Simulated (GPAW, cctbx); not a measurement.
## Bonding in beta Ga2O3 as X-rays see it

Question: by how much does bonding change the X-ray structure factors of beta Ga2O3, how firmly does DFT give the change, and what does a routine refinement make of it?

The start was typed in with rough parameters and relaxed. All numbers below are calculated.

### 1. Find the equilibrium geometry

The density hangs on the geometry, so cell and atoms are relaxed first, with the symmetry held. The cutoff is set higher than for the density because stress converges slowly with plane waves.

Settings: GPAW 26.7.0, PBE, 900 eV, 6×4×6 k-points (along the axes of the calculation cell), Fermi–Dirac width 0.05 eV, BFGS to 0.03 eV/Å.

```text
cell
1.0
     0.000000000    3.080000000    0.000000000
    -1.400191396    0.000000000    5.700558223
     6.200000000   -1.540000000    0.000000000
Ga O
4 6
Direct
0.090000000 0.795000000 0.180000000
0.910000000 0.205000000 0.820000000
0.659000000 0.314000000 0.318000000
0.341000000 0.686000000 0.682000000
0.165000000 0.110000000 0.330000000
0.835000000 0.890000000 0.670000000
0.173000000 0.563000000 0.346000000
0.827000000 0.437000000 0.654000000
0.496000000 0.257000000 0.992000000
0.504000000 0.743000000 0.008000000
```

```console
$ OMP_NUM_THREADS=1 mpirun -n 8 gpaw python run.py > gpaw.log
```

```text
BFGS:    0      -60.765722        0.622988
BFGS:    1      -60.798363        0.533795
BFGS:    2      -60.842273        0.369770
BFGS:    3      -60.853627        0.323187
...
BFGS:    9      -60.887985        0.079729
BFGS:   10      -60.888440        0.056596
BFGS:   11      -60.888620        0.028564
cell  3.1137 5.9358 6.4629  103.33 103.94 90.00
volume 112.611 A^3, largest force 0.023 eV/A, largest stress 0.13 GPa
```

After 11 steps the volume has changed by +3.4 % and the energy by -0.123 eV; the largest stress left is 0.13 GPa. It took 7.4 min on 8 cores of Arm Neoverse V2 (shared host), peak memory 3.1 GiB.

Relaxed structure: C2/m (no. 12), a = 12.5452 Å, b = 3.1137 Å, c = 5.9358 Å, α = 90.00°, β = 103.74°, γ = 90.00°.

```
atom  mult.       x    y       z
 Ga1      4  0.5912  1/2  0.7960
 Ga2      4  0.6593    0  0.3157
  O1      4  0.6675  1/2  0.1116
  O2      4  0.6733  1/2  0.5602
  O3      4  0.9968  1/2  0.2551
```

### 2. The all-electron density

X-rays see the whole electron density, so the PAW density is rebuilt with its core regions. Subtracting spherical free atoms from the same code cancels the cores and leaves the deformation density Δρ, the part due to bonding.

Settings: PBE, 550 eV, 6×4×6 k-points (along the axes of the calculation cell), Fermi–Dirac width 0.05 eV; primitive cell of 10 atoms.

```console
$ OMP_NUM_THREADS=1 mpirun -n 8 gpaw python run.py > gpaw.log
```

```text
|iter:   1|       0s |  -68.028827 | -0.17 |       |
|iter:   2|       2s |  -65.783293 | -1.62 | -0.67 |
|iter:   3|       4s |  -59.737242 | -0.48 | -0.73 |
...
|iter:   8|      14s |  -59.731495c| -5.93 | -3.30 |
|iter:   9|      16s |  -59.731496c| -7.26 | -4.14c|
|iter:  10|      18s |  -59.731496c| -7.83c| -4.51c|
```

```text
gpts.py:43: UserWarning: Initial realspace grid (18,35,35) inconsistent with symmetries.
gpts.py:43: UserWarning: Initial realspace grid (18,35,35) inconsistent with symmetries.
gpts.py:43: UserWarning: Initial realspace grid (18,35,35) inconsistent with symmetries.
gpts.py:43: UserWarning: Initial realspace grid (18,35,35) inconsistent with symmetries.
gpts.py:43: UserWarning: Initial realspace grid (18,35,35) inconsistent with symmetries.
gpts.py:43: UserWarning: Initial realspace grid (18,35,35) inconsistent with symmetries.
gpts.py:43: UserWarning: Initial realspace grid (18,35,35) inconsistent with symmetries.
gpts.py:43: UserWarning: Initial realspace grid (18,35,35) inconsistent with symmetries.
gpts.py:70: UserWarning: Using symmetrized grid: (35,35,35).
gpts.py:70: UserWarning: Using symmetrized grid: (35,35,35).
gpts.py:70: UserWarning: Using symmetrized grid: (35,35,35).
gpts.py:70: UserWarning: Using symmetrized grid: (35,35,35).
gpts.py:70: UserWarning: Using symmetrized grid: (35,35,35).
gpts.py:70: UserWarning: Using symmetrized grid: (35,35,35).
gpts.py:70: UserWarning: Using symmetrized grid: (35,35,35).
gpts.py:70: UserWarning: Using symmetrized grid: (35,35,35).
grid (70, 70, 70)  electrons 172.000  moved by bonding 2.890 e
deformation density beyond 0.5 A of the nuclei: max 0.289, min -0.125 e/A^3
atom        x       y       z   Voronoi charge  moment
Ga1    0.0912  0.7960  0.1824      0.519       0.00
Ga2    0.9088  0.2040  0.8176      0.519       0.00
Ga3    0.6593  0.3157  0.3186      0.481       0.00
Ga4    0.3407  0.6843  0.6814      0.481       0.00
O 5    0.1675  0.1116  0.3350     -0.345       0.00
O 6    0.8325  0.8884  0.6650     -0.345       0.00
O 7    0.1733  0.5601  0.3466     -0.318       0.00
O 8    0.8267  0.4399  0.6534     -0.318       0.00
O 9    0.4968  0.2551  0.9935     -0.337       0.00
O 10   0.5032  0.7449  0.0065     -0.337       0.00
mean inner potential of superposed free atoms 17.400 V
total magnetic moment 0.000 muB
```

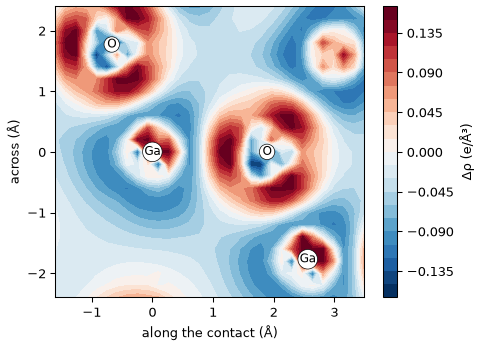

Deformation density in a plane through the shortest contact of the Ga atom at the origin; red gains electrons, blue loses them.

O gains most (-0.33 e) and Ga loses most (+0.50 e), in averages over each element's sites, as electronegativity suggests. Such charges fall far short of formal ones, since overlapping free atoms already put density on their neighbours. Along the shortest contact from the Ga atom at the map's origin, Ga–O at 1.89 Å, Δρ is +0.08 e/Å³ at the midpoint and highest, +0.20, 1.28 Å from Ga (points within 0.5 Å of a nucleus left out): little sits at the middle, as in a polar contact, whose build-up shifts to the more electronegative atom. At the midpoints of other shortest contacts it is -0.02 (O–O, 2.65 Å) and +0.01 (Ga–Ga, 3.11 Å) e/Å³. Point values carry grid noise of about 0.01 e/Å³. The run needed 10 iterations, 29 s.

### 3. From the density to structure factors

The Fourier components of Δρ, added to those of the free atoms, give the static X-ray structure factors; the Mott–Bethe relation turns them into the Fourier components V of the potential that fast electrons feel.

```text
static structure factors of the conventional cell: F in electrons, V (Mott-Bethe) in volts
   h  k  l      d  |F| table  |F| free   |F| DFT   change   |V| free  |V| DFT  change %
   2  0  0  6.0930     3.043     3.036     3.062    0.026     0.160    0.140    -12.3
   0  0  1  5.7658    19.443    19.423    19.460    0.037     0.899    0.874     -2.8
  -2  0  1  4.7952    37.060    37.030    37.346    0.316     1.634    1.486     -9.0
   2  0  1  3.7651    33.009    33.055    32.597   -0.457     1.184    1.316     11.1
   4  0  0  3.0465   133.475   133.581   132.543   -1.038     4.479    4.675      4.4
   1  1  0  3.0168    30.470    30.493    30.180   -0.313     1.016    1.074      5.7
  -4  0  1  3.0046   149.713   149.723   149.702   -0.020     5.281    5.284      0.1
  -2  0  2  2.8843   129.132   129.152   128.541   -0.611     4.349    4.452      2.4
   0  0  2  2.8829   159.487   159.511   158.863   -0.649     5.370    5.480      2.0
  -1  1  1  2.7400    79.845    79.871    79.195   -0.676     2.476    2.579      4.2
   1  1  1  2.6107   169.975   169.916   169.162   -0.754     5.258    5.363      2.0
   3  1  0  2.4712    16.980    17.320    13.206   -4.114     1.056    0.545    -48.4
   4  0  1  2.4627   152.785   152.574   152.712    0.139     4.835    4.818     -0.4
  -3  1  1  2.4005   142.931   142.746   142.157   -0.589     4.204    4.273      1.6
```

The largest X-ray change is -4.11 e on 310, 23.8 % of |F|. For electrons V goes as (Z − F)/g², so a change of F counts against Z − F, which is small at low angle and wherever the atoms' terms cancel: |V| of 310 moves by -48.4 % (1.06 to 0.55 V) against -23.8 % in |F|. The last three rows still change by up to 4.11 e; the table stops while the angles are still low. The tabulated Hartree–Fock atoms differ from the free DFT atoms by up to 0.34 e, so the choice of reference atom matters too.

### 4. The functional ladder

The same geometry is run with other functionals, to see whether the bonding signal is larger than the spread between approximations. Free atoms are LDA for LDA and PBE otherwise; meta-GGAs and hybrids keep PBE cores. Any other changed setting is in the row's label.

| run | ΔF 310 (e) | ΔF 400 (e) | ΔF 111 (e) | q(O) (e) | moved (e) | time |
| --- | --- | --- | --- | --- | --- | --- |
| PBE | -4.114 | -1.038 | -0.754 | -0.333 | 2.890 | 29 s |
| LDA | -3.877 | -1.049 | -0.751 | -0.322 | 2.746 | 29 s |
| RPBE | -4.237 | -1.037 | -0.758 | -0.342 | 2.995 | 29 s |
| r2SCAN | -4.369 | -1.124 | -0.851 | -0.362 | 3.109 | 74 s |
| PBE 300 eV | -3.219 | -0.962 | -0.645 | -0.302 | 3.402 | 15 s |
| PBE 750 eV | -4.128 | -1.040 | -0.756 | -0.333 | 2.876 | 46 s |
| PBE 3×2×3 | -4.148 | -1.037 | -0.756 | -0.335 | 2.909 | 12 s |
| PBE 150 eV (unsound) | +2.347 | -0.530 | +0.024 | -0.197 | 6.825 | 7.3 s |

At the base's settings ΔF(310) spans -4.369 to -3.877 e, a spread of 12 % of the PBE value; over the three listed reflections the spread is at most 13 %, so sign and size hold across the functionals. The run marked unsound (cutoff far too low) misses ΔF(310) by 6.461 e. Times are from shared hosts.

### 5. Refining ordinary atoms against data with bonding

Routine crystallography fits spherical atoms. To see the bias, intensities are simulated from tabulated atoms plus the DFT change ΔF, so that bonding alone can misfit (7368 reflections of the full sphere, merged to the counts below, to 0.4 Å, 1.5 % proportional noise plus counting noise, assumed isotropic U as listed, Δρ smeared by the mean U) and refined with cctbx over different ranges.

```csv
range,data,R1,GooF,U Ga1 (true 0.0085),U Ga2 (true 0.0085),U O1 (true 0.0127),U O2 (true 0.0127),largest shift (Å),"Δρ max, min (e/Å³)"
all data,2019,0.0109,1.15,0.0085,0.0085,0.0127,0.0126,0.0006,"0.69, -0.47"
"low resolution, d > 0.84",239,0.0076,2.13,0.0083,0.0084,0.0125,0.0124,0.0019,"0.26, -0.17"
"high order, d < 0.75",1686,0.0130,0.95,0.0085,0.0085,0.0127,0.0126,0.0007,"0.44, -0.39"
"occupancies free, d > 0.7",400,0.0075,1.30,0.0086,0.0085,0.0144,0.0146,0.0015,"0.23, -0.21"
```

With all data GooF is 1.15, diluted by the many high-angle data; the misfit shows at low resolution; the top residual peak lies 0.31 Å from O and 1.91 Å from Ga. No U is off by more than 3 s.u. at low resolution. With Ga1 held at 1 and the scale free, the other occupancies refine to Ga2 0.998(0.001), O1 1.041(0.005), O2 1.044(0.005) and O3 1.051(0.005), on sites that are all full: they absorb part of the misfit, and only ratios to the fixed site mean anything.

### 6. Answer

Bonding moves 2.89 e in the primitive cell of beta Ga2O3 and changes the structure factors of the conventional cell in the table above by at most 4.11 e (310, 23.8 %). The shortest bond, Ga–O, has Δρ = +0.08 e/Å³ at its midpoint, low for a shared bond; with the charge transfer this is a polar contact. At the base's settings ΔF(310) spans -4.369 to -3.877 e, a spread of 12 % of the PBE value; over the three listed reflections the spread is at most 13 %, so sign and size hold across the functionals. With all data GooF is 1.15, diluted by the many high-angle data. Limits: static density, frozen cores, no spin–orbit coupling.

[Outputs are excerpts: Python notices, other lines and further rows are left out; steps that failed or that the build refused (PBEsol, TPSS) are not shown.]

[Logs are printed without paths, hosts, clocks, repeated set-up lines and the standing remarks that a program may print on its own settings, such as how far it seeks lower states.]
